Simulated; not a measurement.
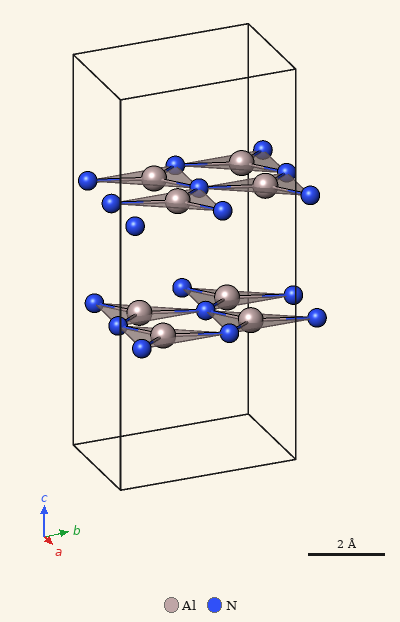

**Figure 1.** The starting structure (polyhedral view of the 2 × 2 repeat of the cell, with the vacuum cut short, seen slightly off an axis; polyhedra are completed across the faces of the cell). An atom can appear more than once, as a periodic image.

Geometry relaxation of AlN (part 1 of 2)

System: AlN (slab, 4 atoms in the cell).
Method: DFT PBE+D3(BJ), scalar-relativistic, plane waves, PAW, PAW set soft_1, no spin polarisation.

The input holds or restrains some coordinates. Forces given for the steps count only the free coordinates.

## Input
```yaml
crystal:
  lattice:
    - [3.1210850423, 0.0, 0.0]
    - [-1.5605425212, 2.702938934, 0.0]
    - [0.0, 0.0, 17.5]
  atoms:
    - { symbol: Al, position: [0.3333333333, 0.6666666667, 0.2571428571] }
    - { symbol: "N", position: [0.6666666667, 0.3333333333, 0.2565707804] }
    - { symbol: Al, position: [0.3333333333, 0.8333333333, 0.4616733669] }
    - { symbol: "N", position: [0.0, 1.1666666667, 0.4622395252] }
basis:
  ecutwfc: 420
kpoints:
  mp_grid: { grid: [9, 9, 1] }
hamiltonian:
  xc: pbe
  pseudopotentials: { kind: paw, paw: { folder: soft_1 } }
  dispersion: d3bj
scf:
  occupations: { method: gaussian, width: 0.05 }
output:
  forces: true
  eigenvalues: true
  write_density: true
  write_potential: true
  elf: true
  volumetric_format: npy
relax:
  adjacent_minimum: "off"
  f_tol: 0.003
  max_steps: 20
  constraints: [{ site: 0 }, { sites: [1, 2, 3], fix: xy }]
efield:
  axis: 3
  dipole_correction: true
  ramp_width: 0.04
```

Command:
```bash
dft run input.yaml --threads 1 --pin off --max-ram 3072MiB --backend cpu --events-out ev --progress --plain --runs-dir out
```

## Log
```
Engine: dft, x86_64-unknown-linux-gnu
Pseudopotentials: kind: paw
Pseudopotential: Al, paw, valence charge 3, recommended cutoff 420 eV (normal), [file]
Pseudopotential: N, paw, valence charge 5, recommended cutoff 420 eV (normal), [file]
Functional definition: PBE
  parameter kappa = 0.804
  parameter beta = 0.06672455060314922
  exchange = pbe_x(kappa = kappa, mu = beta*pi^2/3)
  correlation = pbe_c(beta = beta)
Crystal: 4 atoms, lattice volume = 147.632 Å³
Basis set: ecut = 420 eV, 2855 PW (Γ), exchange–correlation on 48×48×240 points (8 copies of the dense FFT grid, shifted against one another)
Bands: 12, of which v1, the nominal top of the filled ones, is band 8 counted from 1 (7 counted from 0)
Symmetry: 1 space group operations
k-points: 41 of 81 (time reversal used)
Non-local potential: Al, projectors of the file, l = 0: 2, l = 1: 2, l = 2: 1
Non-local potential: N, projectors of the file, l = 0: 2, l = 1: 2, l = 2: 1
PAW form: soft (Blöchl's): semilocal exchange-correlation on the pseudo side does not see the compensation charge
PAW one-centre angular grid: Al, 110 points (default); XC on 64 Gauss nodes
PAW one-centre angular grid: N, 110 points (default); XC on 64 Gauss nodes
Initial density: superposition of atomic densities (neutral atoms: chi_scale 0, normalization atom)
Initial wavefunctions: pseudopotential atomic-orbital guess
Functional: x = pbe(κ = 0.804, μ = 0.2195149727645171), c = pbe(β = 0.06672455060314922)
SCF iter   1: F=—  HF=-1854.358278 eV  |F-HF|=—  |Δ(HF+E_count)|=         —  Δρ=1.11e-1  dr2=2.47e1  ethr=3.10e-3  p=0.000 e·Å  D=2.38e-6 V/Å  ΔV_dip=-0.00 eV  dr2_dipole=3.28e-8  V_vac-E_F(+/−)=9.30/9.30 eV  ⟨swp⟩=6.8  Hψ=3730  notcnv=0
efield: sawtooth ramp at fractional position 0.8394 (placed from the atoms, in the widest stretch of the axis that holds none; the zero of the levels goes with the place), width 0.0400; the density the first Hamiltonian is built on has a dipole p = 0.000 e·Å; the dipole correction subtracts the counter field D = 2.38e-6 V/Å, which shifts the + side's vacuum level by -0.00 eV against the − side's; the planar-averaged density in the ramp window peaks in size at 3.7e-6 e/Å³
preconditioner: auto → none  [insulator: Δε(μ)=5.208 eV  Ē_g=13.636 eV  σ=0.050 eV  W_gap=1.00  n_scr=10 (ndim 8)  ℏωp=12.2 eV  f_vac=0.512  D(μ)=0.00/eV (n_scr^D=0)  ε∞_Penn≈1.8]
SCF iter   2: F=—  HF=-1848.856418 eV  |F-HF|=—  |Δ(HF+E_count)|=    5.50e0  Δρ=7.65e-2  dr2=6.66e0  ethr=3.10e-3  p=0.000 e·Å  D=1.44e-4 V/Å  ΔV_dip=-0.00 eV  dr2_dipole=1.73e-7  V_vac-E_F(+/−)=3.56/3.57 eV  ⟨swp⟩=5.0  Hψ=2100  notcnv=0
SCF iter   3: F=—  HF=-1847.076697 eV  |F-HF|=—  |Δ(HF+E_count)|=    1.78e0  Δρ=1.71e-2  dr2=2.98e-1  ethr=3.10e-3  p=-0.000 e·Å  D=-4.80e-5 V/Å  ΔV_dip=0.00 eV  dr2_dipole=5.77e-8  V_vac-E_F(+/−)=4.92/4.92 eV  ⟨swp⟩=3.4  Hψ=1521  notcnv=0
SCF iter   4: F=—  HF=-1847.030284 eV  |F-HF|=—  |Δ(HF+E_count)|=   4.64e-2  Δρ=4.49e-3  dr2=8.53e-2  ethr=1.86e-3  p=0.001 e·Å  D=8.05e-4 V/Å  ΔV_dip=-0.01 eV  dr2_dipole=3.85e-6  V_vac-E_F(+/−)=3.42/3.44 eV  ⟨swp⟩=4.5  Hψ=1236  notcnv=0
SCF iter   5: F=—  HF=-1847.010089 eV  |F-HF|=—  |Δ(HF+E_count)|=   2.02e-2  Δρ=2.32e-3  dr2=1.18e-2  ethr=5.33e-4  p=-0.000 e·Å  D=-9.52e-5 V/Å  ΔV_dip=0.00 eV  dr2_dipole=1.24e-7  V_vac-E_F(+/−)=3.84/3.84 eV  ⟨swp⟩=3.4  Hψ=974  notcnv=0
SCF iter   6: F=—  HF=-1847.006794 eV  |F-HF|=—  |Δ(HF+E_count)|=   3.30e-3  Δρ=7.44e-4  dr2=1.38e-3  ethr=7.37e-5  p=0.000 e·Å  D=2.38e-4 V/Å  ΔV_dip=-0.00 eV  dr2_dipole=2.46e-7  V_vac-E_F(+/−)=3.98/3.98 eV  ⟨swp⟩=2.8  Hψ=757  notcnv=0  defer=1
SCF iter   7: F=—  HF=-1847.006332 eV  |F-HF|=—  |Δ(HF+E_count)|=   4.62e-4  Δρ=6.75e-5  dr2=1.63e-5  ethr=8.64e-6  p=-0.001 e·Å  D=-7.55e-4 V/Å  ΔV_dip=0.01 eV  dr2_dipole=4.37e-6  V_vac-E_F(+/−)=4.08/4.07 eV  ⟨swp⟩=3.1  Hψ=806  notcnv=0  defer=1
SCF iter   8: F=—  HF=-1847.006297 eV  |F-HF|=—  |Δ(HF+E_count)|=   3.47e-5  Δρ=4.61e-5  dr2=8.99e-6  ethr=1.02e-7  p=0.001 e·Å  D=7.17e-4 V/Å  ΔV_dip=-0.01 eV  dr2_dipole=3.12e-6  V_vac-E_F(+/−)=4.07/4.08 eV  ⟨swp⟩=2.2  Hψ=841  notcnv=0
SCF iter   9: F=—  HF=-1847.006295 eV  |F-HF|=—  |Δ(HF+E_count)|=   2.03e-6  Δρ=1.55e-5  dr2=6.50e-7  ethr=5.62e-8  p=0.000 e·Å  D=1.88e-4 V/Å  ΔV_dip=-0.00 eV  dr2_dipole=1.36e-7  V_vac-E_F(+/−)=4.07/4.08 eV  ⟨swp⟩=2.4  Hψ=734  notcnv=0
SCF iter  10: F=-1847.006295 eV  HF=-1847.006295 eV  |F-HF|=3.23e-8  |Δ(HF+E_count)|=  9.50e-10  Δρ=5.27e-6  dr2=4.36e-8  ethr=1.41e-9  p=0.000 e·Å  D=4.31e-5 V/Å  ΔV_dip=-0.00 eV  dr2_dipole=6.48e-12  V_vac-E_F(+/−)=4.07/4.07 eV  ⟨swp⟩=13.5  Hψ=4938  notcnv=0
SCF 1 converged in 10 iterations: F = -1847.006295 eV  dr2 = 4.36e-8
  greatest PAW one-centre occupation: 0.792 electrons in one spin orbital (limit 2), on the N atom at site 3 (counted from 0), in its partial waves of l = 0
relax step   1: F+E_penalty+E_count = -1847.00629502 eV  Δ(F+E_penalty+E_count) = +0.000e0 eV  max|allowed force component| = 2.637e-2 eV/Å  Δτ_max = 0.0000 Å  (10 SCF iters, dr2 threshold 2.25e-7 eV, accepted)
Initial density: handed on by an earlier stage of this run
Initial wavefunctions: those handed on with the density
iter 1 solved again at ethr=1.22e-3 eV; its pass at ethr=3.10e-3 eV (dr2=1.96e-1 eV) is discarded
SCF iter   1: F=—  HF=-1847.061322 eV  |F-HF|=—  |Δ(HF+E_count)|=         —  Δρ=8.51e-3  dr2=2.03e-1  ethr=1.22e-3  p=0.000 e·Å  D=4.12e-5 V/Å  ΔV_dip=-0.00 eV  dr2_dipole=6.71e-3  V_vac-E_F(+/−)=4.08/4.08 eV  ⟨swp⟩=1.0  Hψ=3080  notcnv=0
efield: sawtooth ramp at fractional position 0.8394 (handed on by an earlier solve), width 0.0400; the density the first Hamiltonian is built on has a dipole p = 0.000 e·Å; the dipole correction subtracts the counter field D = 4.12e-5 V/Å, which shifts the + side's vacuum level by -0.00 eV against the − side's; the planar-averaged density in the ramp window peaks in size at 1.8e-6 e/Å³
preconditioner: auto → none  [insulator: Δε(μ)=2.453 eV  Ē_g=10.719 eV  σ=0.050 eV  W_gap=1.00  n_scr=10 (ndim 8)  ℏωp=12.2 eV  f_vac=0.569  D(μ)=0.00/eV (n_scr^D=0)  ε∞_Penn≈2.3]
SCF iter   2: F=—  HF=-1847.024783 eV  |F-HF|=—  |Δ(HF+E_count)|=   3.65e-2  Δρ=2.65e-3  dr2=6.84e-2  ethr=1.22e-3  p=0.052 e·Å  D=6.42e-2 V/Å  ΔV_dip=-1.12 eV  dr2_dipole=1.72e-2  V_vac-E_F(+/−)=3.10/4.22 eV  ⟨swp⟩=3.3  Hψ=1606  notcnv=0
SCF iter   3: F=—  HF=-1847.006728 eV  |F-HF|=—  |Δ(HF+E_count)|=   1.81e-2  Δρ=2.23e-3  dr2=7.45e-3  ethr=4.28e-4  p=0.000 e·Å  D=2.40e-4 V/Å  ΔV_dip=-0.00 eV  dr2_dipole=4.59e-4  V_vac-E_F(+/−)=3.98/3.99 eV  ⟨swp⟩=3.3  Hψ=1576  notcnv=0
SCF iter   4: F=—  HF=-1847.007396 eV  |F-HF|=—  |Δ(HF+E_count)|=   6.69e-4  Δρ=1.14e-3  dr2=3.15e-3  ethr=4.66e-5  p=0.009 e·Å  D=1.11e-2 V/Å  ΔV_dip=-0.19 eV  dr2_dipole=7.49e-4  V_vac-E_F(+/−)=3.97/4.16 eV  ⟨swp⟩=2.8  Hψ=976  notcnv=0
SCF iter   5: F=—  HF=-1847.006853 eV  |F-HF|=—  |Δ(HF+E_count)|=   5.43e-4  Δρ=4.81e-4  dr2=1.42e-4  ethr=1.97e-5  p=-0.001 e·Å  D=-8.01e-4 V/Å  ΔV_dip=0.01 eV  dr2_dipole=4.83e-8  V_vac-E_F(+/−)=4.07/4.06 eV  ⟨swp⟩=3.2  Hψ=959  notcnv=0
SCF iter   6: F=—  HF=-1847.006969 eV  |F-HF|=—  |Δ(HF+E_count)|=   1.16e-4  Δρ=1.01e-4  dr2=1.58e-5  ethr=8.90e-7  p=-0.001 e·Å  D=-1.75e-3 V/Å  ΔV_dip=0.03 eV  dr2_dipole=2.04e-7  V_vac-E_F(+/−)=4.09/4.06 eV  ⟨swp⟩=2.2  Hψ=757  notcnv=0
SCF iter   7: F=—  HF=-1847.006935 eV  |F-HF|=—  |Δ(HF+E_count)|=   3.44e-5  Δρ=2.57e-5  dr2=1.04e-6  ethr=9.89e-8  p=-0.002 e·Å  D=-1.87e-3 V/Å  ΔV_dip=0.03 eV  dr2_dipole=3.02e-8  V_vac-E_F(+/−)=4.09/4.06 eV  ⟨swp⟩=2.0  Hψ=731  notcnv=0
SCF iter   8: F=—  HF=-1847.006936 eV  |F-HF|=—  |Δ(HF+E_count)|=   6.07e-7  Δρ=8.22e-6  dr2=1.37e-7  ethr=6.51e-9  p=-0.002 e·Å  D=-1.86e-3 V/Å  ΔV_dip=0.03 eV  dr2_dipole=6.01e-9  V_vac-E_F(+/−)=4.09/4.06 eV  ⟨swp⟩=2.0  Hψ=762  notcnv=0
SCF iter   9: F=—  HF=-1847.006936 eV  |F-HF|=—  |Δ(HF+E_count)|=   3.75e-8  Δρ=6.03e-6  dr2=8.14e-8  ethr=2.72e-10  p=-0.002 e·Å  D=-1.88e-3 V/Å  ΔV_dip=0.03 eV  dr2_dipole=4.94e-9  V_vac-E_F(+/−)=4.09/4.06 eV  ⟨swp⟩=11.5  Hψ=3917  notcnv=0
iter 10 did not close the SCF: its close was put off until two iterations running show no level that it waits for move by more than its bar (scf_convergence_deferred on its scf_iter line)
SCF iter  10: F=-1847.006936 eV  HF=-1847.006936 eV  |F-HF|=2.06e-10  |Δ(HF+E_count)|=   2.14e-8  Δρ=6.53e-7  dr2=4.13e-10  ethr=2.72e-10  p=-0.002 e·Å  D=-1.84e-3 V/Å  ΔV_dip=0.03 eV  dr2_dipole=2.12e-12  V_vac-E_F(+/−)=4.09/4.06 eV  ⟨swp⟩=7.0  Hψ=3211  notcnv=0
SCF iter  11: F=-1847.006936 eV  HF=-1847.006936 eV  |F-HF|=6.14e-11  |Δ(HF+E_count)|=  3.46e-10  Δρ=1.85e-7  dr2=1.15e-10  ethr=2.58e-12  p=-0.002 e·Å  D=-1.85e-3 V/Å  ΔV_dip=0.03 eV  dr2_dipole=1.57e-11  V_vac-E_F(+/−)=4.09/4.06 eV  ⟨swp⟩=5.0  Hψ=2680  notcnv=0
SCF 2 converged in 11 iterations: F = -1847.006936 eV  dr2 = 1.15e-10
  greatest PAW one-centre occupation: 0.793 electrons in one spin orbital (limit 2), on the N atom at site 1 (counted from 0), in its partial waves of l = 0
relax step   2: F+E_penalty+E_count = -1847.00693567 eV  Δ(F+E_penalty+E_count) = -6.406e-4 eV  max|allowed force component| = 2.468e-2 eV/Å  Δτ_max = 0.1319 Å  (11 SCF iters, accepted)
SCF iter   1: F=—  HF=-1847.017221 eV  |F-HF|=—  |Δ(HF+E_count)|=         —  Δρ=3.50e-3  dr2=3.59e-2  ethr=2.18e-3  p=-0.002 e·Å  D=-1.84e-3 V/Å  ΔV_dip=0.03 eV  dr2_dipole=8.20e-4  V_vac-E_F(+/−)=4.09/4.06 eV  ⟨swp⟩=4.5  Hψ=1894  notcnv=0
efield: sawtooth ramp at fractional position 0.8394 (handed on by an earlier solve), width 0.0400; the density the first Hamiltonian is built on has a dipole p = -0.002 e·Å; the dipole correction subtracts the counter field D = -1.84e-3 V/Å, which shifts the + side's vacuum level by +0.03 eV against the − side's; the planar-averaged density in the ramp window peaks in size at 3.3e-6 e/Å³
preconditioner: auto → none  [insulator: Δε(μ)=2.465 eV  Ē_g=10.643 eV  σ=0.050 eV  W_gap=1.00  n_scr=10 (ndim 8)  ℏωp=12.2 eV  f_vac=0.556  D(μ)=0.00/eV (n_scr^D=0)  ε∞_Penn≈2.3]
SCF iter   2: F=—  HF=-1847.010749 eV  |F-HF|=—  |Δ(HF+E_count)|=   6.47e-3  Δρ=1.12e-3  dr2=1.32e-2  ethr=2.24e-4  p=-0.020 e·Å  D=-2.43e-2 V/Å  ΔV_dip=0.42 eV  dr2_dipole=2.54e-3  V_vac-E_F(+/−)=4.44/4.01 eV  ⟨swp⟩=2.6  Hψ=1211  notcnv=0
SCF iter   3: F=—  HF=-1847.007474 eV  |F-HF|=—  |Δ(HF+E_count)|=   3.28e-3  Δρ=9.52e-4  dr2=1.35e-3  ethr=8.22e-5  p=-0.000 e·Å  D=-2.09e-4 V/Å  ΔV_dip=0.00 eV  dr2_dipole=6.54e-5  V_vac-E_F(+/−)=4.12/4.11 eV  ⟨swp⟩=3.4  Hψ=1028  notcnv=0
SCF iter   4: F=—  HF=-1847.007583 eV  |F-HF|=—  |Δ(HF+E_count)|=   1.09e-4  Δρ=4.80e-4  dr2=6.05e-4  ethr=8.42e-6  p=-0.004 e·Å  D=-4.82e-3 V/Å  ΔV_dip=0.08 eV  dr2_dipole=1.57e-4  V_vac-E_F(+/−)=4.12/4.04 eV  ⟨swp⟩=2.4  Hψ=835  notcnv=0
SCF iter   5: F=—  HF=-1847.007460 eV  |F-HF|=—  |Δ(HF+E_count)|=   1.23e-4  Δρ=2.03e-4  dr2=2.38e-5  ethr=3.78e-6  p=0.000 e·Å  D=4.80e-4 V/Å  ΔV_dip=-0.01 eV  dr2_dipole=3.97e-8  V_vac-E_F(+/−)=4.08/4.09 eV  ⟨swp⟩=2.7  Hψ=772  notcnv=0
SCF iter   6: F=—  HF=-1847.007412 eV  |F-HF|=—  |Δ(HF+E_count)|=   4.73e-5  Δρ=2.15e-5  dr2=6.11e-7  ethr=1.49e-7  p=0.001 e·Å  D=7.43e-4 V/Å  ΔV_dip=-0.01 eV  dr2_dipole=1.42e-8  V_vac-E_F(+/−)=4.08/4.09 eV  ⟨swp⟩=2.4  Hψ=870  notcnv=0
SCF iter   7: F=—  HF=-1847.007413 eV  |F-HF|=—  |Δ(HF+E_count)|=   5.90e-7  Δρ=9.05e-6  dr2=1.22e-7  ethr=3.82e-9  p=0.001 e·Å  D=8.14e-4 V/Å  ΔV_dip=-0.01 eV  dr2_dipole=1.07e-11  V_vac-E_F(+/−)=4.08/4.09 eV  ⟨swp⟩=2.0  Hψ=802  notcnv=0
SCF iter   8: F=-1847.007413 eV  HF=-1847.007413 eV  |F-HF|=2.47e-9  |Δ(HF+E_count)|=   1.16e-8  Δρ=3.18e-6  dr2=1.38e-8  ethr=2.38e-10  p=0.001 e·Å  D=8.04e-4 V/Å  ΔV_dip=-0.01 eV  dr2_dipole=8.51e-11  V_vac-E_F(+/−)=4.08/4.09 eV  ⟨swp⟩=11.2  Hψ=3911  notcnv=0
SCF 3 converged in 8 iterations: F = -1847.007413 eV  dr2 = 1.38e-8
  greatest PAW one-centre occupation: 0.793 electrons in one spin orbital (limit 2), on the N atom at site 3 (counted from 0), in its partial waves of l = 0
relax step   3: F+E_penalty+E_count = -1847.00741309 eV  Δ(F+E_penalty+E_count) = -4.774e-4 eV  max|allowed force component| = 1.140e-2 eV/Å  Δτ_max = 0.0545 Å  (8 SCF iters, dr2 threshold 3.81e-8 eV, accepted)
```

The PBE+D3(BJ) relaxation behind this (4 atoms in its input) took 54 s of wall time on one thread of AMD EPYC 7R43 (Zen 3), with a peak memory of 0.45 GiB. The host was shared, and the program was a development build.
